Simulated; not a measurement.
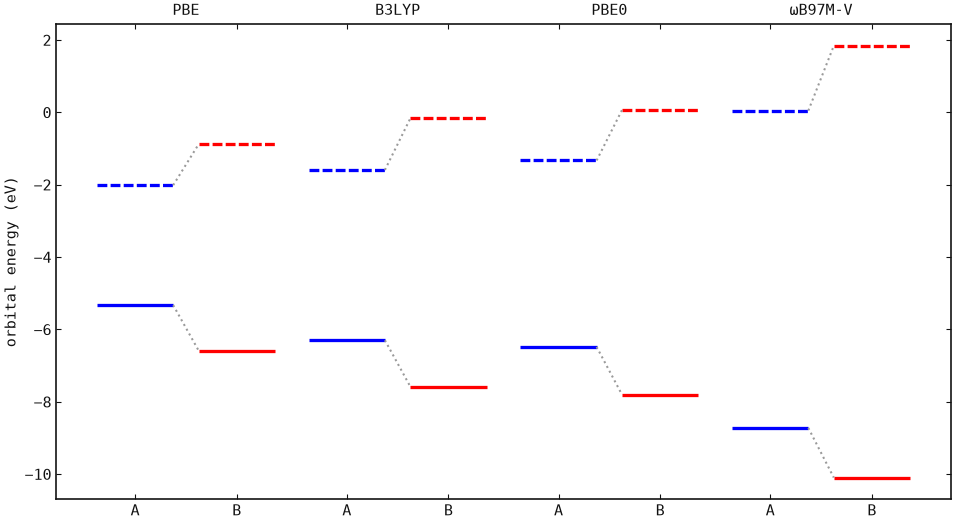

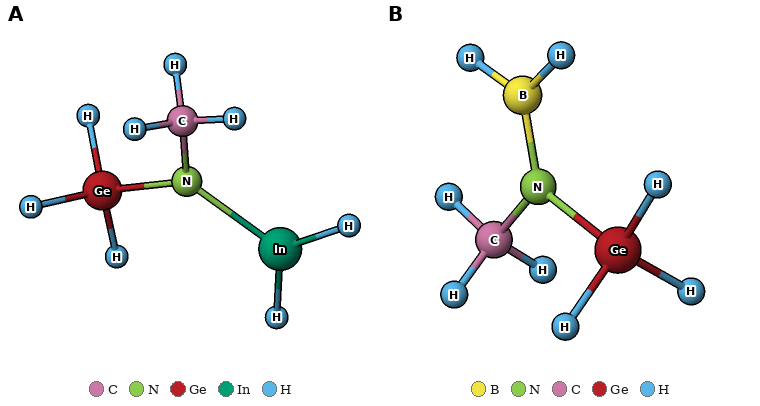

One change: A, CH₈GeInN (SMILES C[N]([GeH3])[InH2]), becomes B, CH₈BGeN (SMILES B[N](C)[GeH3]). InH₂ on N is replaced by BH₂. HOMO (solid) and LUMO (dashed) computed in def2-TZVPP at PBE0-D4/def2-TZVP geometries, both minima by their frequencies, gas phase. Empty levels above zero depend strongly on the basis.

> What does the change do to HOMO and LUMO?

PBE: the HOMO falls by 1.26 eV, the LUMO rises by 1.13 eV, and the separation goes from 3.32 to 5.70 eV. B3LYP: the HOMO falls by 1.28 eV, the LUMO rises by 1.43 eV, and the separation goes from 4.71 to 7.41 eV. PBE0: the HOMO falls by 1.32 eV, the LUMO rises by 1.40 eV, and the separation goes from 5.15 to 7.87 eV. ωB97M-V: the HOMO falls by 1.37 eV, the LUMO rises by 1.79 eV, and the separation goes from 8.77 to 11.93 eV.

> Do the functionals agree on the effect?

They agree on the direction for both levels; the HOMO shift lies between −1.37 and −1.26 eV and the LUMO shift between 1.13 and 1.79 eV, while the separations themselves differ by up to 6.2 eV between functionals.

Note: core potentials past krypton; spin-orbit coupling is left out, and with In it can shift these values.
